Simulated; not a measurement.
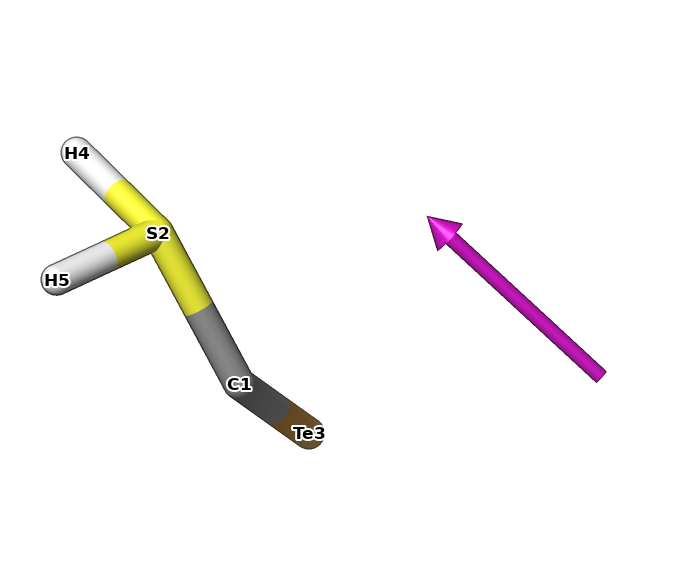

The arrow beside the molecule shows the direction of the dipole moment, from the negative to the positive end (its length means nothing). Computed geometry: PBE-D4/def2-SVP optimisation. No frequency run is at hand to confirm it as a minimum. Level of theory: RKS PBE-D4/def2-SVP, core potentials on Te.

Estimate the dipole moment.

3.19 D; it points from the side of Te3 to the side of H4 (the outermost atoms at the two ends).

The run behind this (5 atoms in its input) needed 19 s of wall time on 2 threads of Arm Neoverse V2. The host was shared with other jobs. The program was a development build.
